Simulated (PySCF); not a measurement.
# C₆H₉FO: a tour of settings

Aim: see how C₆H₉FO (`C=C1C[C@]1(F)OCC`) answers to the choice of functional, basis, grid and SCF options.

Computed with PySCF 2.14.0, with density-fitted response routines of our own, on a single molecule in the gas phase. Atoms are numbered from 0 throughout.

## 1. The molecule as given

17 atoms, charge 0, multiplicity 1; geometry from: GFN2-xTB.

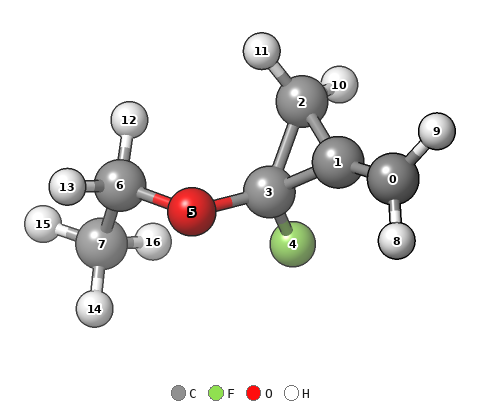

As it starts; carbon grey, fluorine green, oxygen red, hydrogen white, atoms numbered.

## 2. Shielding tensors: PBE0/6-311G**

Job settings and geometry (Å):

```
{"job": {"kind": "nmr", "xc": "PBE0", "basis": "6-311G**", "pop": false, "grid": 0, "scf": {"max_cycle": 94}}, "charge": 0, "multiplicity": 1}
C     -3.104968     0.642215     0.430355
C     -1.952246     0.093249     0.147739
C     -1.181807    -1.094062    -0.266414
C     -0.502934     0.238161    -0.005549
F     -0.068109     0.897300    -1.148447
O      0.300384     0.462582     1.064094
C      1.546026    -0.239943     1.083763
C      2.607143     0.398611     0.197165
H     -3.180435     1.681069     0.704782
H     -4.020291     0.073171     0.398715
H     -1.264384    -1.428656    -1.290968
H     -1.030298    -1.887330     0.452410
H      1.384028    -1.285850     0.791979
H      1.853441    -0.206074     2.131839
H      2.735617     1.442968     0.468711
H      3.551736    -0.122410     0.329055
H      2.320099     0.347029    -0.849677
```

With the program's defaults for keys left out, this is: GIAO PBE0/6-311G** NMR shielding, non-relativistic, gas phase.

Started as:

```
> OMP_NUM_THREADS=1 python probes_run.py task.json out
```

This one command runs all jobs of the session in turn.

What it wrote:

```text
final grid: 14272 points
cycle   1  E = -408.5732890429  dE =  1.222e+00  |g| = 7.524e-01  |ddm| = 3.277e+00
cycle   2  E = -408.5045849705  dE =  6.870e-02  |g| = 1.015e+00  |ddm| = 1.170e+00
cycle   3  E = -408.6757891543  dE = -1.712e-01  |g| = 1.004e-01  |ddm| = 6.850e-01
cycle   4  E = -408.6775326142  dE = -1.743e-03  |g| = 4.820e-02  |ddm| = 1.028e-01
cycle   5  E = -408.6780380878  dE = -5.055e-04  |g| = 1.564e-02  |ddm| = 4.011e-02
cycle   6  E = -408.6780937507  dE = -5.566e-05  |g| = 3.566e-03  |ddm| = 1.162e-02
cycle   7  E = -408.6780964927  dE = -2.742e-06  |g| = 1.032e-03  |ddm| = 3.514e-03
cycle   8  E = -408.6780967144  dE = -2.217e-07  |g| = 2.539e-04  |ddm| = 1.168e-03
cycle   9  E = -408.6780967248  dE = -1.040e-08  |g| = 1.110e-04  |ddm| = 2.496e-04
cycle  10  E = -408.6780967267  dE = -1.915e-09  |g| = 2.080e-05  |ddm| = 8.351e-05
cycle  11  E = -408.6780967268  dE = -6.821e-11  |g| = 6.879e-06  |ddm| = 2.277e-05
converged SCF energy = -408.6780967268

GIAO shielding tensors (ppm)
atom      isotropic    diamagn.    paramagn.     s11        s22        s33       span
  0 C       77.906     253.919    -176.013    -22.351     80.289    175.781    198.132
  1 C       49.166     262.110    -212.944    -41.840      5.633    183.704    225.544
  2 C      171.056     252.829     -81.773    143.895    163.108    206.167     62.272
  3 C       86.573     242.734    -156.161     51.464     68.433    139.823     88.359
  4 F      314.283     473.666    -159.383    186.019    331.640    425.191    239.172
  5 O      235.196     392.018    -156.823    166.841    252.815    285.931    119.090
  6 C      120.355     244.015    -123.661     88.052    102.173    170.838     82.786
  7 C      170.894     246.264     -75.370    153.788    170.286    188.608     34.820
  8 H       25.858      31.341      -5.482     23.378     24.320     29.876      6.498
  9 H       26.300      29.108      -2.808     24.106     24.735     30.060      5.954
 10 H       30.384      31.097      -0.713     26.447     27.050     37.655     11.208
 11 H       30.502      31.586      -1.084     26.160     28.259     37.088     10.927
 12 H       28.026      31.567      -3.541     23.205     29.180     31.694      8.488
 13 H       27.872      30.242      -2.370     23.029     27.558     33.029     10.000
 14 H       30.492      29.506       0.986     27.161     28.551     35.764      8.604
 15 H       31.136      28.908       2.228     27.257     28.059     38.092     10.835
 16 H       30.170      30.539      -0.369     25.759     30.860     33.891      8.132
```

It took 13 s on 1 thread of Arm Neoverse V1, shared host; peak memory 0.83 GiB.

It converged, yet the result is unsound: grid level 0 is too coarse.

## 3. Nuclear shieldings: OPBE/pcSseg-1

The job, as its differences from that of step 2:

```diff
@@ -1,2 +1,2 @@
-{"job": {"kind": "nmr", "xc": "PBE0", "basis": "6-311G**", "pop": false, "grid": 0, "scf": {"max_cycle": 94}}, "charge": 0, "multiplicity": 1}
+{"job": {"kind": "nmr", "xc": "OPBE", "basis": "pcSseg-1", "pop": true, "scf": {"level_shift": 0.1}, "grid": 3}, "charge": 0, "multiplicity": 1}
 C     -3.104968     0.642215     0.430355
```

Level: GIAO OPBE/pcSseg-1 NMR shielding, non-relativistic, gas phase.

What it wrote:

```text
final grid: 201328 points
cycle   1  E = -408.6908661559  dE =  9.620e-01  |g| = 7.781e-01  |ddm| = 3.726e+00
cycle   2  E = -408.5981713148  dE =  9.269e-02  |g| = 1.111e+00  |ddm| = 1.321e+00
cycle   3  E = -408.8016801761  dE = -2.035e-01  |g| = 1.355e-01  |ddm| = 6.339e-01
cycle   4  E = -408.8064060332  dE = -4.726e-03  |g| = 2.948e-02  |ddm| = 1.531e-01
cycle   5  E = -408.8065693609  dE = -1.633e-04  |g| = 1.123e-02  |ddm| = 3.798e-02
cycle   6  E = -408.8065959100  dE = -2.655e-05  |g| = 3.365e-03  |ddm| = 9.687e-03
cycle   7  E = -408.8065977044  dE = -1.794e-06  |g| = 1.376e-03  |ddm| = 3.789e-03
cycle   8  E = -408.8065980913  dE = -3.869e-07  |g| = 3.370e-04  |ddm| = 1.168e-03
cycle   9  E = -408.8065981079  dE = -1.665e-08  |g| = 1.598e-04  |ddm| = 3.378e-04
cycle  10  E = -408.8065981124  dE = -4.475e-09  |g| = 2.725e-05  |ddm| = 1.131e-04
cycle  11  E = -408.8065981125  dE = -7.958e-11  |g| = 1.863e-05  |ddm| = 3.789e-05
level shift removed, Fock matrix diagonalised once more
converged SCF energy = -408.8065981125

GIAO shielding tensors (ppm)
atom      isotropic    diamagn.    paramagn.     s11        s22        s33       span
  0 C       78.723     254.377    -175.654    -14.460     78.790    171.839    186.299
  1 C       50.743     268.426    -217.683    -32.988      6.006    179.212    212.199
  2 C      167.478     253.647     -86.168    142.062    158.425    201.948     59.887
  3 C       83.478     237.497    -154.019     49.174     65.889    135.371     86.198
  4 F      294.290     477.426    -183.135    172.972    309.854    400.045    227.073
  5 O      221.652     397.144    -175.492    153.311    241.330    270.316    117.006
  6 C      117.297     245.309    -128.012     84.389    100.165    167.335     82.946
  7 C      167.610     248.634     -81.024    151.375    166.496    184.960     33.586
  8 H       25.358      31.241      -5.883     22.896     23.923     29.255      6.359
  9 H       25.834      28.284      -2.450     23.553     24.407     29.541      5.987
 10 H       29.958      31.074      -1.116     25.884     26.803     37.188     11.305
 11 H       30.016      31.537      -1.521     25.710     27.762     36.577     10.867
 12 H       27.618      31.647      -4.029     22.951     28.588     31.314      8.363
 13 H       27.505      29.633      -2.128     22.657     27.177     32.680     10.023
 14 H       30.084      29.397       0.687     26.807     28.133     35.313      8.506
 15 H       30.755      27.929       2.825     26.876     27.659     37.729     10.852
 16 H       29.761      31.274      -1.513     25.378     30.348     33.557      8.180
```

Wall time 41 s (1 thread of Arm Neoverse V1, shared host); peak memory 0.73 GiB.

Shifts follow as δ = σ(reference) − σ, with reference shieldings (ppm) from runs at the same level and on the same kind of geometry: 1H TMS 31.67, 13C TMS 187.5, 19F CFCl3 149.1, 17O H2O 333.6. The references are single molecules in the gas phase, so shifts against H2O, NH3, PH3, H3PO4 or CFCl3 are not on the usual liquid scales and can be off by tens of ppm. Atoms listed in one row are averaged.

```csv
atoms,environment,σ (ppm),δ (ppm)
C1,fully substituted alkene carbon,50.7,136.8
C0,terminal =CH2 carbon,78.7,108.8
C3,three-membered-ring carbon bearing a halogen,83.5,104.0
C6,sp3 CH2 bonded to O,117.3,70.2
C2,three-membered-ring carbon,167.5,20.0
C7,methyl carbon,167.6,19.9
H8,hydrogen on a terminal =CH2 carbon,25.36,6.31
H9,hydrogen on a terminal =CH2 carbon,25.83,5.84
H13,hydrogen on an sp3 CH2 bonded to O,27.50,4.17
H12,hydrogen on an sp3 CH2 bonded to O,27.62,4.05
H10,hydrogen on a three-membered-ring carbon,29.96,1.71
H11,hydrogen on a three-membered-ring carbon,30.02,1.66
"H14, H15, H16",hydrogen on a methyl carbon,30.20,1.47
F4,fluorine on an sp3 carbon,294.3,-145.2
O5,ether oxygen,221.7,112.0
```

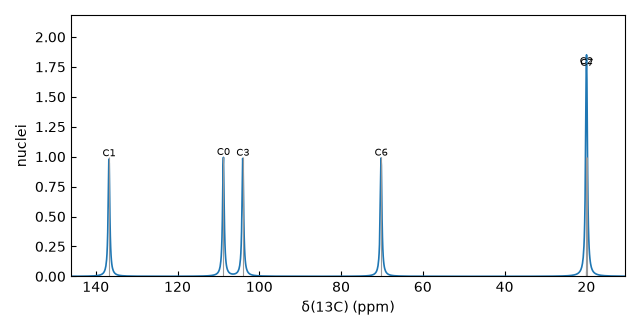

13C lines at the computed shifts, without couplings. Lines are broadened to a width of 0.47 ppm (Lorentzian).

Charges from the same density, by scheme (e):

```csv
atoms,Mulliken,IAO,Hirshfeld,ESP fit
C0,-0.11,-0.31,-0.08,-0.50
C1,-0.16,-0.01,-0.02,0.11
C2,-0.18,-0.36,-0.10,-0.37
C3,0.39,0.42,0.13,0.44
F4,-0.29,-0.31,-0.11,-0.23
O5,-0.45,-0.33,-0.11,-0.43
C6,-0.01,-0.07,0.01,0.35
C7,-0.30,-0.45,-0.12,-0.31
```

Mulliken charges:

C0 -0.11; C1 -0.16; C2 -0.18; C3 0.39; F4 -0.29; O5 -0.45; C6 -0.01; C7 -0.30; H8 0.12; H9 0.11; H10 0.15; H11 0.15; H12 0.11; H13 0.11; H14 0.12; H15 0.11; H16 0.13

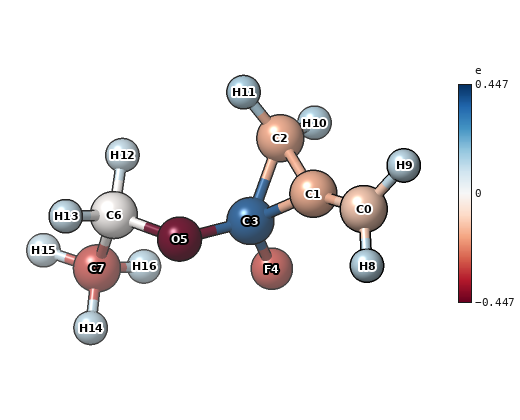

Mulliken charges, as colours on the atoms.

Mayer bond orders: C0–C1 2.06, C1–C2 0.88, C2–C3 0.93, C3–F4 0.91, C3–O5 1.04, O5–C6 0.90, C6–C7 1.07, C3–C1 0.86.

Ring of atoms C1, C2, C3: NICS(0) -22.4, NICS(1) -6.3, NICS(1)zz -12.4 ppm (means of both faces). The ring holds saturated atoms, so no π current runs round it: these values come from its σ bonds, any local π bonds and neighbouring rings, and say nothing of aromaticity.

In rings of three or four atoms NICS is ruled by the nearby σ bonds, so it says little on aromaticity.

## 4. Shielding tensors: B97-D/pcSseg-1

The job, as its differences from that of step 3:

```diff
@@ -1,2 +1,2 @@
-{"job": {"kind": "nmr", "xc": "OPBE", "basis": "pcSseg-1", "pop": true, "scf": {"level_shift": 0.1}, "grid": 3}, "charge": 0, "multiplicity": 1}
+{"job": {"kind": "nmr", "xc": "B97-D", "basis": "pcSseg-1", "pop": true, "scf": {"level_shift": 0.3}}, "charge": 0, "multiplicity": 1}
 C     -3.104968     0.642215     0.430355
```

With the program's defaults for keys left out, this is: GIAO B97-D/pcSseg-1 NMR shielding, non-relativistic, gas phase.

What it wrote:

```text
final grid: 138408 points
cycle   1  E = -408.5720721646  dE =  9.813e-01  |g| = 8.752e-01  |ddm| = 3.688e+00
cycle   2  E = -408.5705786381  dE =  1.494e-03  |g| = 9.901e-01  |ddm| = 1.109e+00
cycle   3  E = -408.7080655638  dE = -1.375e-01  |g| = 2.313e-01  |ddm| = 3.451e-01
cycle   4  E = -408.7177183987  dE = -9.653e-03  |g| = 5.180e-02  |ddm| = 1.512e-01
cycle   5  E = -408.7182350349  dE = -5.166e-04  |g| = 1.044e-02  |ddm| = 5.500e-02
cycle   6  E = -408.7182504814  dE = -1.545e-05  |g| = 6.736e-03  |ddm| = 1.565e-02
cycle   7  E = -408.7182585125  dE = -8.031e-06  |g| = 1.943e-03  |ddm| = 5.578e-03
cycle   8  E = -408.7182592830  dE = -7.704e-07  |g| = 5.614e-04  |ddm| = 2.015e-03
cycle   9  E = -408.7182593574  dE = -7.449e-08  |g| = 1.136e-04  |ddm| = 6.992e-04
cycle  10  E = -408.7182593641  dE = -6.629e-09  |g| = 4.632e-05  |ddm| = 3.016e-04
cycle  11  E = -408.7182593654  dE = -1.366e-09  |g| = 2.032e-05  |ddm| = 1.348e-04
cycle  12  E = -408.7182593658  dE = -3.189e-10  |g| = 9.347e-06  |ddm| = 5.992e-05
level shift removed, Fock matrix diagonalised once more
converged SCF energy = -408.7182593658

GIAO shielding tensors (ppm)
atom      isotropic    diamagn.    paramagn.     s11        s22        s33       span
  0 C       73.682     254.599    -180.917    -19.461     74.525    165.981    185.443
  1 C       43.049     267.802    -224.752    -42.000     -4.677    175.825    217.825
  2 C      161.859     254.835     -92.976    134.551    153.229    197.797     63.246
  3 C       74.602     238.991    -164.389     39.840     56.098    127.869     88.029
  4 F      295.626     479.014    -183.388    171.700    311.443    403.736    232.036
  5 O      216.218     399.304    -183.086    145.912    233.928    268.812    122.900
  6 C      108.920     245.040    -136.119     75.705     91.079    159.977     84.272
  7 C      160.637     247.671     -87.034    143.673    159.590    178.647     34.973
  8 H       25.715      31.516      -5.801     23.398     24.178     29.570      6.172
  9 H       26.178      28.181      -2.003     24.067     24.673     29.794      5.727
 10 H       30.142      31.523      -1.381     26.264     27.074     37.088     10.823
 11 H       30.228      32.079      -1.851     26.127     28.001     36.556     10.429
 12 H       27.784      32.181      -4.397     23.197     28.789     31.367      8.169
 13 H       27.644      29.532      -1.888     22.940     27.382     32.609      9.669
 14 H       30.226      29.606       0.620     27.133     28.369     35.175      8.042
 15 H       30.892      27.852       3.041     27.212     27.929     37.537     10.325
 16 H       29.902      31.873      -1.971     25.706     30.588     33.411      7.705
```

Wall time 36 s (1 thread of Arm Neoverse V1, shared host); peak memory 0.7 GiB.

In short: δ C1 138.7, C0 108.1, C3 107.2, C6 72.8, H8 6.13, H9 5.67 ppm.

[end of part 1 of 2]
